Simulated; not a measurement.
# How the atoms of MoS₂ vibrate

A single layer of MoS₂ with a hexagonal cell, 3.2 Å from its lowest to its highest nuclei, a = 3.112 Å in the plane. Drawn are three of the zone-centre modes. The arrows give direction and relative size of each atom's displacement. Modes computed with PBEsol by linear response (a plane-wave cutoff of 420 eV and 15 × 15 × 1 k-points).

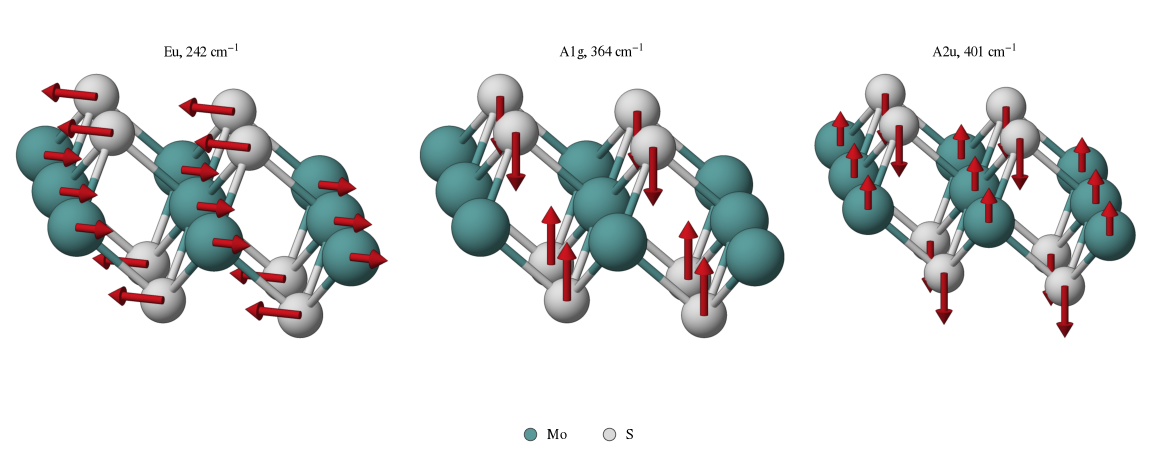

The Eu mode at 242 cm⁻¹ is twofold, so the motion can also point elsewhere; in it S has 60 % of the kinetic energy. The A1g mode at 364 cm⁻¹: only S atoms move. The A2u mode at 401 cm⁻¹: S has 60 % of the kinetic energy.

Measured cost: 50 s on 4 threads of Arm Neoverse V2, shared host (DFPT phonons, PBEsol, MoS2, 3 atoms, k-mesh 15×15×1, cutoff 420 eV).
